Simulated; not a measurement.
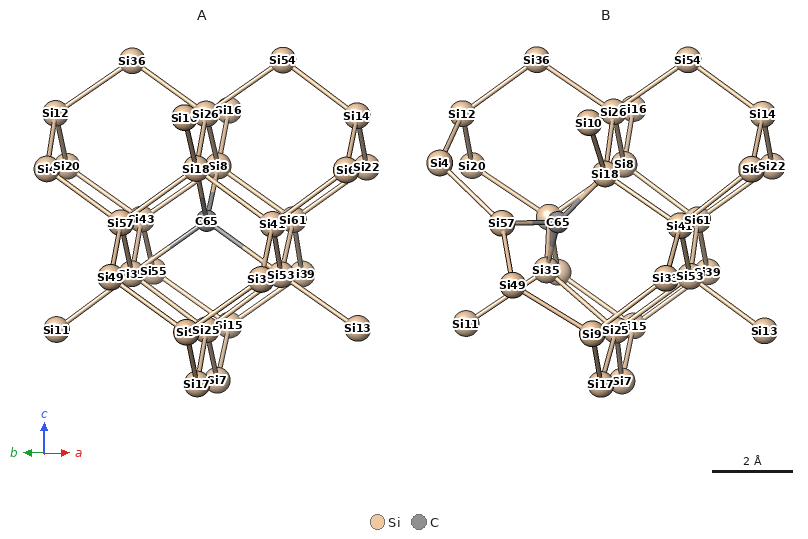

Two geometries of a defect cell of composition Si₆₄C (cell charge +2), drawn at one scale. One is the start of a relaxation, the other its converged end. Style: ball-and-stick. Shown: the atoms within 5.0 Å of the atom that moves most (axes of the cell of the calculation (origin shifted)), from a free direction.

Method: DFT, PBEsol, PAW, plane waves. (plane-wave cutoff 420 eV; k-point mesh 1 × 1 × 1; mesh shifted by (0.25, 0.25, 0.25); no spin polarisation; atoms relaxed in a fixed cell; force threshold 0.03 eV/Å; at most 80 steps)

Which geometry has the lower energy?

Structure B is the relaxed one. The atoms of the start lie slightly off their symmetric places, so part of the fall in energy undoes that. C65 moves most: 1.66 Å along −a. Largest moves by element: C 1.66 Å, Si 0.73 Å. The cell stays as it was. Some distances before and after: Si53–C65 2.334 → 3.700 Å, Si8–C65 2.351 → 3.700 Å, Si57–C65 2.713 → 1.781 Å, Si35–Si57 2.329 → 2.928 Å. New bonds form, among them: Si57–C65 (2.71 → 1.78 Å). Among the angles between lasting bonds that change: Si11–Si35–C65 178.7° → 123.4°, Si18–C65–Si35 109.6° → 144.4°, Si43–Si35–C65 71.1° → 103.1°. The energy falls by 2.680 eV per cell of the calculation in 18 geometry steps. The largest force component goes from 1.1 to 0.0069 eV/Å.

Limits of the set-up: the cell is charged, on a uniform background, and energies carry no finite-size correction.

Timing: the PBEsol relaxation behind this (65 atoms in its input) took 2.5 min of wall time on 7 threads of Arm Neoverse V2. Command: `dft run in.yaml --threads 7 --pin off --max-ram 13300MiB --runs-dir r --events-out ev --progress --plain`. The host was shared, and the program was a development build.
